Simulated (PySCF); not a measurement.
## AsH$_{3}$ (charge +1): geometry relaxation

The run: geometry relaxation of AsH$_{3}$, charge +1, multiplicity 2. Method and program: HF/3-21G, UHF (PySCF 2.14.0).

The atoms were displaced at random from an optimised geometry. The geometry is that of the parent species in another charge or spin state.

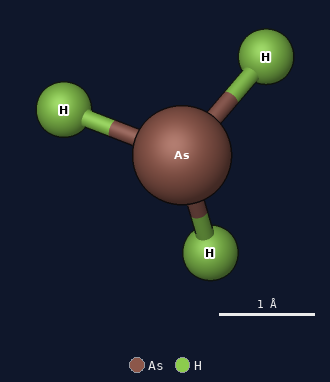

The structure as given in the input (ball-and-stick view, seen on its broad side). Bond lengths as drawn: As–H 1.45 to 1.57 Å.

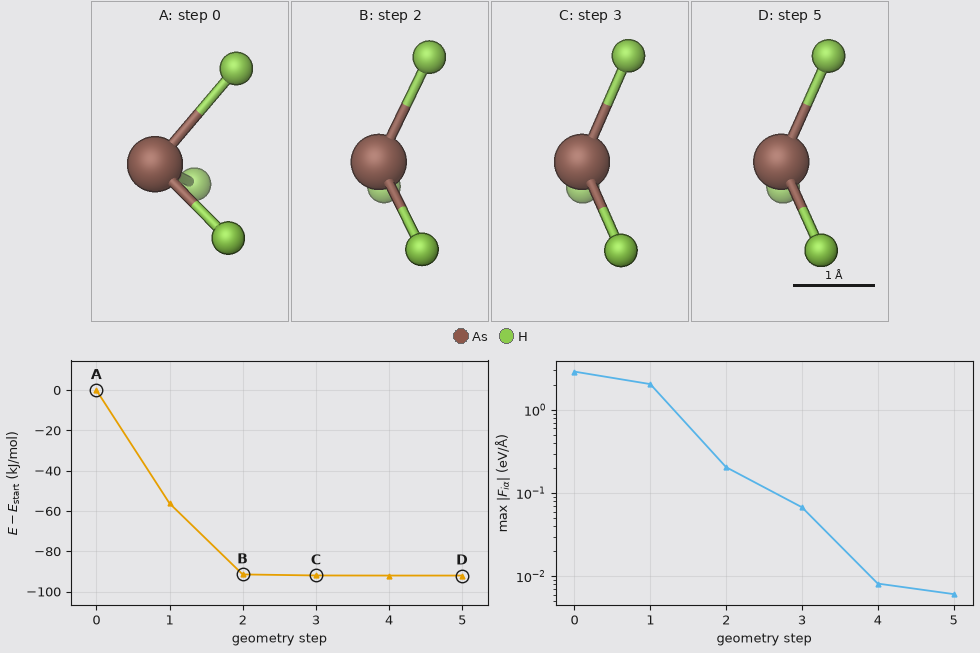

Frames of the relaxation (ball-and-stick view, seen at an oblique angle) above the curves, on which the letters mark them (steps are counted from 0).

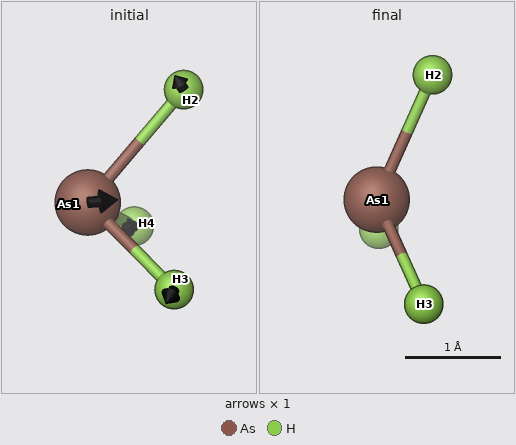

Before (left) and after (right) the relaxation, at one scale (ball-and-stick view, seen at an oblique angle). The black arrows give the displacements, at true length. As1 moves most after the best rigid fit: 0.33 Å. Largest moves by element: As 0.33 Å, H 0.22 Å. Distances before and after: As1–H2 1.573 → 1.477 Å, As1–H3 1.448 → 1.476 Å, As1–H4 1.484 → 1.476 Å. Among the angles that change: H2–As1–H3 90.9° → 113.6°, H2–As1–H4 92.2° → 113.6°, H3–As1–H4 96.1° → 113.6°. The energy falls by 92.0 kJ/mol in 5 geometry steps. The largest force component goes from 2.9 to 0.0061 eV/Å. (Atoms are counted from 1 in the order of the input.)

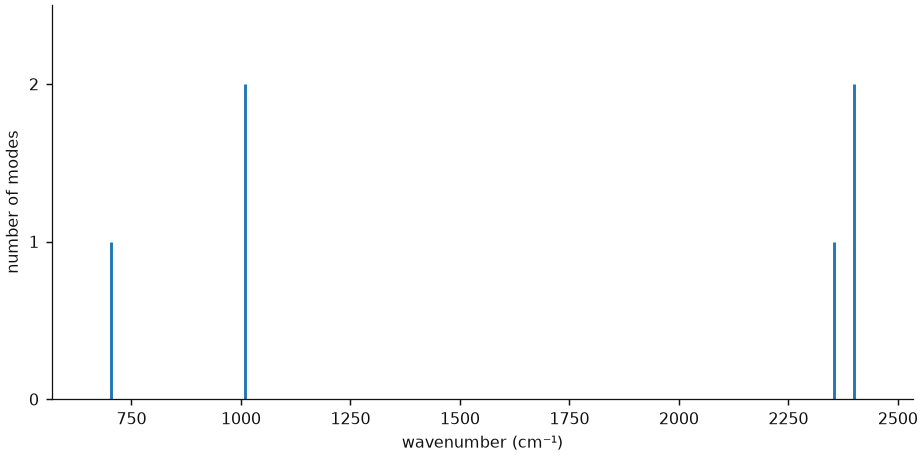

Harmonic vibrational wavenumbers from the force constants; neighbouring modes closer than 8 cm⁻¹ are counted in one stick. 6 modes from 703 to 2400 cm⁻¹, none imaginary.

The input and output of the run follow.

Input file (calc.py):
```python
from pyscf import gto, scf, symm
from pyscf.hessian import thermo
from pyscf.geomopt.geometric_solver import kernel as optimise

mol = gto.Mole()
mol.atom = '''
As    -0.220853     0.433281    -0.392629
H      0.325360     0.626993     1.069902
H     -1.074773    -0.650662     0.046609
H      0.933156    -0.418376    -0.772729
'''
mol.max_memory = 1860
mol.spin = 1
mol.basis = '3-21g'
mol.verbose = 3
mol.charge = 1
mol.build()

myscf = scf.UHF(mol)
myscf.conv_tol = 1e-10
myscf = myscf.newton()
converged, mol_eq = optimise(myscf, maxsteps=80)
print('converged:', converged)
print(mol_eq.tostring())

myscf.reset(mol_eq)
mol = mol_eq
myscf.kernel()
energy = myscf.e_tot
print('Final energy', energy)
hess = myscf.Hessian().kernel()
modes = thermo.harmonic_analysis(mol, hess)
thermo.dump_normal_mode(mol, modes)
symm.geom.TOLERANCE = 1e-3  # for the symmetry number
th = thermo.thermo(myscf, modes['freq_au'], 298.15, 101325)
thermo.dump_thermo(mol, th)
```

Command:
```bash
OMP_NUM_THREADS=1 python calc.py
```

What the program printed:
```
#|     Arguments passed to driver run_optimizer():      |#
customengine              <pyscf.geomopt.geometric_solver.PySCFEngine object>
maxiter                   80
----------------------------------------------------------
Custom engine selected.
Bonds will be generated from interatomic distances less than 1.20 times sum of covalent radii
12 internal coordinates being used (instead of 12 Cartesians)
Internal coordinate system (atoms numbered from 1):
Distance 1-2
Distance 1-3
Distance 1-4
Angle 2-1-3
Angle 2-1-4
Angle 3-1-4
Translation-X 1-4
Translation-Y 1-4
Translation-Z 1-4
Rotation-A 1-4
Rotation-B 1-4
Rotation-C 1-4
<class 'geometric.internal.Distance'> : 3
<class 'geometric.internal.Angle'> : 3
<class 'geometric.internal.TranslationX'> : 1
<class 'geometric.internal.TranslationY'> : 1
<class 'geometric.internal.TranslationZ'> : 1
<class 'geometric.internal.RotationA'> : 1
<class 'geometric.internal.RotationB'> : 1
<class 'geometric.internal.RotationC'> : 1
> ===== Optimization Info: ====
> Job type: Energy minimization
> Maximum number of optimization cycles: 80
> Initial / maximum trust radius (Angstrom): 0.100 / 0.300
> Convergence Criteria:
> Will converge when all 5 criteria are reached:
>  |Delta-E| < 1.00e-06
>  RMS-Grad  < 3.00e-04
>  Max-Grad  < 4.50e-04
>  RMS-Disp  < 1.20e-03
>  Max-Disp  < 1.80e-03
> === End Optimization Info ===

Geometry optimization cycle 1
Cartesian coordinates (Angstrom)
 Atom        New coordinates             dX        dY        dZ
  As  -0.220853   0.433281  -0.392629    0.000000  0.000000  0.000000
   H   0.325360   0.626993   1.069902    0.000000  0.000000  0.000000
   H  -1.074773  -0.650662   0.046609    0.000000  0.000000  0.000000
   H   0.933156  -0.418376  -0.772729    0.000000  0.000000  0.000000

WARN: Mole.unit (angstrom) is changed to Bohr

WARN: HOMO -0.332438995145254 >= LUMO -0.332438995145254

converged SCF energy = -2224.78102309324  <S^2> = 0.75271654  2S+1 = 2.0027147
--------------- SecondOrderUHF_Scanner gradients ---------------
         x                y                z
0 As    -0.0368662253     0.0249736080    -0.0562743022
1 H     0.0101382079    -0.0232899914     0.0214936089
2 H     0.0326701831     0.0068347338     0.0101803513
3 H    -0.0059421657    -0.0085183504     0.0246003420
----------------------------------------------
cycle 1: E = -2224.78102309  dE = -2224.78  norm(grad) = 0.0904849
Step    0 : Gradient = 4.524e-02/7.176e-02 (rms/max) Energy = -2224.7810230932
Hessian Eigenvalues: 5.00000e-02 5.00000e-02 5.00000e-02 ... 1.60000e-01 1.75971e-01 1.93654e-01

Geometry optimization cycle 2
Cartesian coordinates (Angstrom)
 Atom        New coordinates             dX        dY        dZ
  As  -0.178555   0.369196  -0.316070    0.042298 -0.064085  0.076559
   H   0.335358   0.705731   1.099478    0.009998  0.078738  0.029576
   H  -1.169841  -0.671808   0.015266   -0.095068 -0.021146 -0.031343
   H   0.975928  -0.411883  -0.847521    0.042772  0.006493 -0.074792
converged SCF energy = -2224.80242169845  <S^2> = 0.75248055  2S+1 = 2.002479
--------------- SecondOrderUHF_Scanner gradients ---------------
         x                y                z
0 As    -0.0235556362     0.0220768657    -0.0398311819
1 H     0.0081763007    -0.0113972426     0.0185934136
2 H     0.0140906809    -0.0024528450     0.0086291530
3 H     0.0012886546    -0.0082267781     0.0126086152
----------------------------------------------
cycle 2: E = -2224.8024217  dE = -0.0213986  norm(grad) = 0.0606514
Step    1 : Displace = 9.600e-02/1.084e-01 (rms/max) Trust = 1.000e-01 (=) Grad = 3.033e-02/5.127e-02 (rms/max) E (change) = -2224.8024216985 (-2.140e-02) Quality = 1.040
Hessian Eigenvalues: 5.00000e-02 5.00000e-02 5.00000e-02 ... 1.60139e-01 1.79316e-01 2.19035e-01

Geometry optimization cycle 3
Cartesian coordinates (Angstrom)
 Atom        New coordinates             dX        dY        dZ
  As  -0.109874   0.238765  -0.190546    0.068681 -0.130430  0.125524
   H   0.331919   0.797039   1.107631   -0.003439  0.091308  0.008153
   H  -1.266072  -0.662959  -0.029921   -0.096231  0.008849 -0.045187
   H   1.006917  -0.381610  -0.936011    0.030989  0.030273 -0.088490
converged SCF energy = -2224.81585120456  <S^2> = 0.75505016  2S+1 = 2.0050438
--------------- SecondOrderUHF_Scanner gradients ---------------
         x                y                z
0 As    -0.0030130207     0.0020603738    -0.0039957728
1 H     0.0005044063    -0.0013265670     0.0015488306
2 H     0.0015179226     0.0001304492     0.0014328334
3 H     0.0009906917    -0.0008642560     0.0010141088
----------------------------------------------
cycle 3: E = -2224.8158512  dE = -0.0134295  norm(grad) = 0.00639012
Step    2 : Displace = 1.294e-01/1.936e-01 (rms/max) Trust = 1.414e-01 (+) Grad = 3.195e-03/5.412e-03 (rms/max) E (change) = -2224.8158512046 (-1.343e-02) Quality = 0.895
Hessian Eigenvalues: 5.00000e-02 5.00000e-02 5.00000e-02 ... 1.60869e-01 1.79976e-01 2.17579e-01

Geometry optimization cycle 4
Cartesian coordinates (Angstrom)
 Atom        New coordinates             dX        dY        dZ
  As  -0.095807   0.209882  -0.164770    0.014067 -0.028884  0.025777
   H   0.333208   0.817435   1.110684    0.001289  0.020396  0.003053
   H  -1.281153  -0.660919  -0.043350   -0.015080  0.002040 -0.013429
   H   1.006642  -0.375162  -0.951411   -0.000275  0.006448 -0.015400
converged SCF energy = -2224.81604636852  <S^2> = 0.75625859  2S+1 = 2.0062488
--------------- SecondOrderUHF_Scanner gradients ---------------
         x                y                z
0 As     0.0005097004    -0.0013188144     0.0001590200
1 H    -0.0000862407     0.0004397012     0.0000848311
2 H    -0.0002874181     0.0003847364    -0.0000850240
3 H    -0.0001360416     0.0004943768    -0.0001588271
----------------------------------------------
cycle 4: E = -2224.81604637  dE = -0.000195164  norm(grad) = 0.00166082
Step    3 : Displace = 2.652e-02/4.118e-02 (rms/max) Trust = 2.000e-01 (+) Grad = 8.304e-04/1.423e-03 (rms/max) E (change) = -2224.8160463685 (-1.952e-04) Quality = 0.748
Hessian Eigenvalues: 5.00000e-02 5.00000e-02 5.00000e-02 ... 1.78007e-01 1.94776e-01 2.29464e-01

Geometry optimization cycle 5
Cartesian coordinates (Angstrom)
 Atom        New coordinates             dX        dY        dZ
  As  -0.098998   0.217908  -0.169506   -0.003191  0.008026 -0.004736
   H   0.333526   0.813559   1.109613    0.000318 -0.003876 -0.001071
   H  -1.277020  -0.662691  -0.041679    0.004133 -0.001773  0.001671
   H   1.005381  -0.377540  -0.947275   -0.001261 -0.002378  0.004136
converged SCF energy = -2224.81606356293  <S^2> = 0.75593847  2S+1 = 2.0059297
--------------- SecondOrderUHF_Scanner gradients ---------------
         x                y                z
0 As     0.0000879144     0.0000267325     0.0000217645
1 H    -0.0000748719    -0.0001239216    -0.0001594958
2 H    -0.0000327596     0.0000356007     0.0000869326
3 H     0.0000197170     0.0000615884     0.0000507986
----------------------------------------------
cycle 5: E = -2224.81606356  dE = -1.71944e-05  norm(grad) = 0.000268289
Step    4 : Displace = 6.326e-03/9.861e-03 (rms/max) Trust = 2.000e-01 (=) Grad = 1.341e-04/2.154e-04 (rms/max) E (change) = -2224.8160635629 (-1.719e-05) Quality = 0.972
Hessian Eigenvalues: 5.00000e-02 5.00000e-02 5.00000e-02 ... 1.77194e-01 2.00089e-01 2.37340e-01

Geometry optimization cycle 6
Cartesian coordinates (Angstrom)
 Atom        New coordinates             dX        dY        dZ
  As  -0.099042   0.217929  -0.169266   -0.000044  0.000021  0.000240
   H   0.333821   0.814273   1.110265    0.000295  0.000714  0.000652
   H  -1.276827  -0.663033  -0.042355    0.000193 -0.000341 -0.000676
   H   1.004937  -0.377933  -0.947491   -0.000444 -0.000394 -0.000215
converged SCF energy = -2224.81606385021  <S^2> = 0.75594423  2S+1 = 2.0059354
--------------- SecondOrderUHF_Scanner gradients ---------------
         x                y                z
0 As    -0.0000389003    -0.0000580190    -0.0001191869
1 H     0.0000240842     0.0000301460     0.0000917983
2 H     0.0000024546     0.0000170999     0.0000212354
3 H     0.0000123616     0.0000107732     0.0000061532
----------------------------------------------
cycle 6: E = -2224.81606385  dE = -2.87282e-07  norm(grad) = 0.000173369
Step    5 : Displace = 7.223e-04/1.008e-03 (rms/max) Trust = 2.828e-01 (+) Grad = 8.668e-05/1.381e-04 (rms/max) E (change) = -2224.8160638502 (-2.873e-07) Quality = 0.911
Hessian Eigenvalues: 5.00000e-02 5.00000e-02 5.00000e-02 ... 1.77194e-01 2.00089e-01 2.37340e-01
Converged! =D

converged: True
As         -0.09904151        0.21792905       -0.16926614
H           0.33382141        0.81427292        1.11026500
H          -1.27682709       -0.66303269       -0.04235535
H           1.00493719       -0.37793328       -0.94749052

WARN: HOMO -0.252547511802928 >= LUMO -0.252547511802928

converged SCF energy = -2224.81606385021  <S^2> = 0.75594415  2S+1 = 2.0059353
Final energy -2224.8160638502077
Mode                                 0                   1                   2
Irrep
Freq [cm^-1]                      703.1526           1009.0054           1009.3432
Reduced mass [au]                   1.0460              1.0245              1.0245
Force const [Dyne/A]                0.3047              0.6146              0.6150
Char temp [K]                    1011.6801           1451.7341           1452.2202
Normal mode                   x     y     z       x     y     z       x     y     z
       0  As                 0.01 -0.02  0.01    0.00  0.01  0.01    0.01  0.00 -0.01
       1   H                -0.14  0.51 -0.20   -0.09  0.18 -0.05   -0.72 -0.10  0.29
       2   H                -0.29  0.37 -0.31    0.24 -0.39 -0.48   -0.03  0.10  0.45
       3   H                -0.08  0.40 -0.39   -0.44 -0.48 -0.26   -0.25 -0.09 -0.29
Mode                                 3                   4                   5
Irrep
Freq [cm^-1]                     2354.0617           2398.7501           2399.7787
Reduced mass [au]                   1.0100              1.0260              1.0260
Force const [Dyne/A]                3.2976              3.4783              3.4814
Char temp [K]                    3386.9706           3451.2673           3452.7473
Normal mode                   x     y     z       x     y     z       x     y     z
       0  As                 0.00 -0.00  0.00   -0.00 -0.01 -0.01   -0.01 -0.00  0.01
       1   H                -0.17 -0.26 -0.50    0.23  0.33  0.69   -0.01  0.01  0.03
       2   H                 0.46  0.33 -0.04    0.31  0.22 -0.04    0.57  0.43 -0.05
       3   H                -0.42  0.22  0.31   -0.34  0.17  0.23    0.50 -0.28 -0.37
temperature 298.1500 [K]
pressure 101325.00 [Pa]
Rotational constants [GHz] 144.54247 144.49808 82.10954
Symmetry number 1
Zero-point energy (ZPE) 0.02249 [Eh]   59060.185 [J/mol]
                           tot       elec      trans        rot        vib
Entropy [J/mol/K]       237.344      5.763    163.073     66.486      2.023
Cv [J/mol/K]             31.494      0.000     12.472     12.472      6.551
Cp [J/mol/K]             39.809      0.000     20.786     12.472      6.551
Internal energy [J/mol]                      3718.434   3718.434  59540.230
Internal energy [Eh]   -2224.79055  -2224.81606
Enthalpy [J/mol]                             6197.391   3718.434  59540.230
Enthalpy [Eh]          -2224.78961
Gibbs free energy [J/mol]                  -42422.717 -16104.243  58937.189
Gibbs free energy [Eh] -2224.81656
```

Trajectory as extended XYZ (Å, eV, eV/Å), 6 frames, from step=0 to step=5:
```
4
Properties=species:S:1:pos:R:3:forces:R:3 step=0 energy=-60539.37573
As   -0.2209    0.4333   -0.3926    1.8957  -1.2842   2.8937
H     0.3254    0.6270    1.0699   -0.5213   1.1976  -1.1052
H    -1.0748   -0.6507    0.0466   -1.6800  -0.3515  -0.5235
H     0.9332   -0.4184   -0.7727    0.3056   0.4380  -1.2650
4
Properties=species:S:1:pos:R:3:forces:R:3 step=1 energy=-60539.95802
As   -0.1786    0.3692   -0.3161    1.2113  -1.1352   2.0482
H     0.3354    0.7057    1.0995   -0.4204   0.5861  -0.9561
H    -1.1698   -0.6718    0.0153   -0.7246   0.1261  -0.4437
H     0.9759   -0.4119   -0.8475   -0.0663   0.4230  -0.6484
4
Properties=species:S:1:pos:R:3:forces:R:3 step=2 energy=-60540.32345
As   -0.1099    0.2388   -0.1905    0.1549  -0.1059   0.2055
H     0.3319    0.7970    1.1076   -0.0259   0.0682  -0.0796
H    -1.2661   -0.6630   -0.0299   -0.0781  -0.0067  -0.0737
H     1.0069   -0.3816   -0.9360   -0.0509   0.0444  -0.0521
4
Properties=species:S:1:pos:R:3:forces:R:3 step=3 energy=-60540.32876
As   -0.0958    0.2099   -0.1648   -0.0262   0.0678  -0.0082
H     0.3332    0.8174    1.1107    0.0044  -0.0226  -0.0044
H    -1.2812   -0.6609   -0.0433    0.0148  -0.0198   0.0044
H     1.0066   -0.3752   -0.9514    0.0070  -0.0254   0.0082
4
Properties=species:S:1:pos:R:3:forces:R:3 step=4 energy=-60540.32923
As   -0.0990    0.2179   -0.1695   -0.0045  -0.0014  -0.0011
H     0.3335    0.8136    1.1096    0.0039   0.0064   0.0082
H    -1.2770   -0.6627   -0.0417    0.0017  -0.0018  -0.0045
H     1.0054   -0.3775   -0.9473   -0.0010  -0.0032  -0.0026
4
Properties=species:S:1:pos:R:3:forces:R:3 step=5 energy=-60540.32924
As   -0.0990    0.2179   -0.1693    0.0020   0.0030   0.0061
H     0.3338    0.8143    1.1103   -0.0012  -0.0015  -0.0047
H    -1.2768   -0.6630   -0.0424   -0.0001  -0.0009  -0.0011
H     1.0049   -0.3779   -0.9475   -0.0006  -0.0006  -0.0003
```

Results in brief:

| quantity | value |
| --- | --- |
| outcome | converged |
| total energy | −2224.816064 hartree |
| basis functions | 28 |
| ⟨S²⟩ | 0.756 |
| zero-point energy | 0.022495 hartree |
| wavenumbers, lowest and highest | 703 and 2400 cm⁻¹ |
| hardware | 1 thread of Intel Xeon (Granite Rapids), 12 GiB of memory available, shared host |
| wall time | 2.8 s |
| peak memory | 0.14 GiB |

Remarks:

The record of the run, not the program, notes: dipole of an ion depends on the origin; symmetry number missed.
